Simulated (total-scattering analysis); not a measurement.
# G(r) of liquid TiO₂

The sample is liquid TiO₂ at 2300 K, 72 atoms in a periodic box. The method: ab initio molecular dynamics, DFT, PBE, plane waves, PAW, Langevin thermostat, no spin, fixed volume, run in the unnamed code. The density is 3.20 g/cm³, the mean pressure 2.0 GPa. All curves are averages over 0.8 ps. That is long enough for bond lengths and angles, too short for slow changes of the network. It starts from the last frame of a classical run.

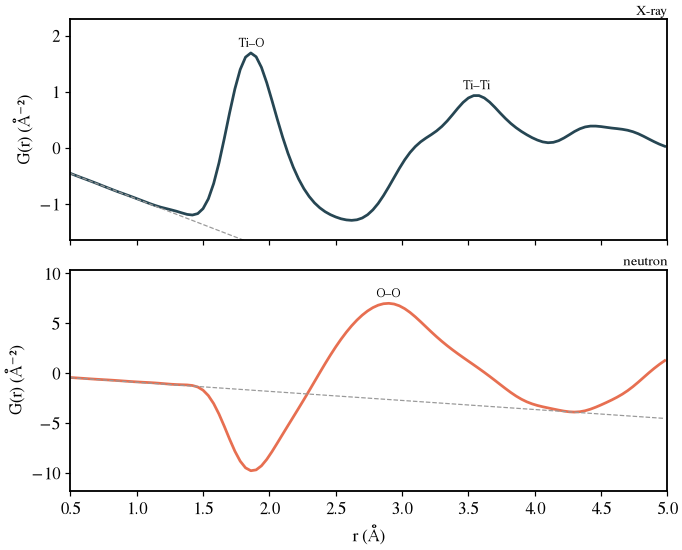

In the X-ray curve the peak at 1.86 Å comes mainly from Ti–O pairs and that at 3.56 Å from Ti–Ti pairs. In the neutron curve the peak at 2.89 Å comes mainly from O–O pairs. Ti–O has 49 % of the weight for X-rays at Q = 0 and −115 % for neutrons. The Ti–O bonds show as a dip at 1.87 Å in the neutron curve, because Ti scatters neutrons with a negative length. The dashed line is −4πρ₀r, with 0.0724 atoms per Å³; G(r) runs along it at small r, where there are no pairs. The curves include the broadening of a measurement up to Q = 20 Å⁻¹ with a Lorch window.

Values given without a source come from calculations.

The run (unnamed code, dynamics stopped short of 781 steps, PBE, TiO2, 72 atoms, k-mesh 1×1×1, cutoff 330 eV) took 84 min on 4 threads of Arm Neoverse V2, shared host.
